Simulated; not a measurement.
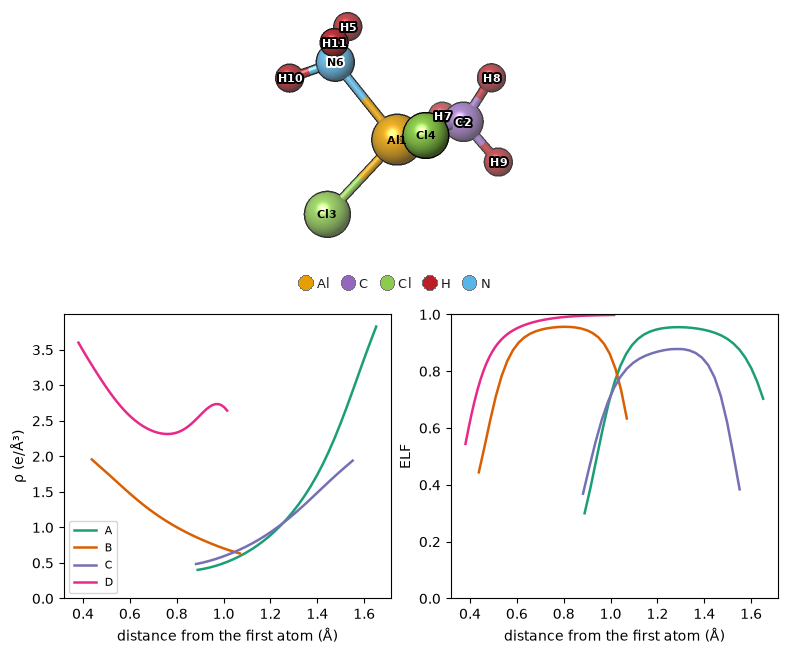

CH6AlCl2N. Electron density and ELF along straight lines between neighbouring atoms. The curves leave out the atomic cores. The structure is drawn too.

The reactant side of a reaction path; geometry: PBE0-D4/def2-TZVP.

Computed with RKS PBE0-D4/def2-TZVPP.

```xyz
11

Al   -0.4619   -0.6187   -0.1512
C     1.1614   -0.8614    0.8910
Cl   -0.4929   -1.4124   -2.1372
Cl   -2.3323   -0.7769    0.8745
H     0.2034    1.9055   -0.2573
N    -0.5630    1.3540   -0.6294
H     2.0577   -0.5812    0.3288
H     1.1458   -0.2813    1.8190
H     1.2815   -1.9108    1.1753
H    -0.5649    1.4486   -1.6412
H    -1.4349    1.7346   -0.2721
```

> Which curve belongs to which contact (Al–Cl, Al–N, C–Al and N–H)? The first atom named is at distance zero.

Curve A: Al–N (2.03 Å): the density is about 0.52 e/Å³ at the midpoint; the ELF peaks at about 0.95 in the valence shell of N, 0.7 Å from its nucleus, and is about 0.75 at the midpoint. Curve B: C–Al (1.94 Å): the density is about 0.74 e/Å³ at the midpoint; the ELF peaks at about 0.95 between the atoms (a shared but strongly polarised pair). Curve C: Al–Cl (2.14 Å): ρ is about 0.69 e/Å³ halfway; the ELF peaks at about 0.90 in the valence shell of Cl, 0.9 Å from its nucleus, and is about 0.80 at the midpoint. Curve D: N–H (1.01 Å): ρ at the midpoint is about 2.9 e/Å³; the ELF climbs to about 1 towards the hydrogen, as it does in any bond to H: a covalent bond by its length.

Timing: the PBE0-D4/def2-TZVPP run behind this (11 atoms in its input) took 2.5 s of wall time on 8 threads of Arm Neoverse V1. The command was `dft run in.yaml --threads 8 --pin off --events-out ev --progress --plain --max-ram 19148MiB`. The host was shared, and the program was a development build.
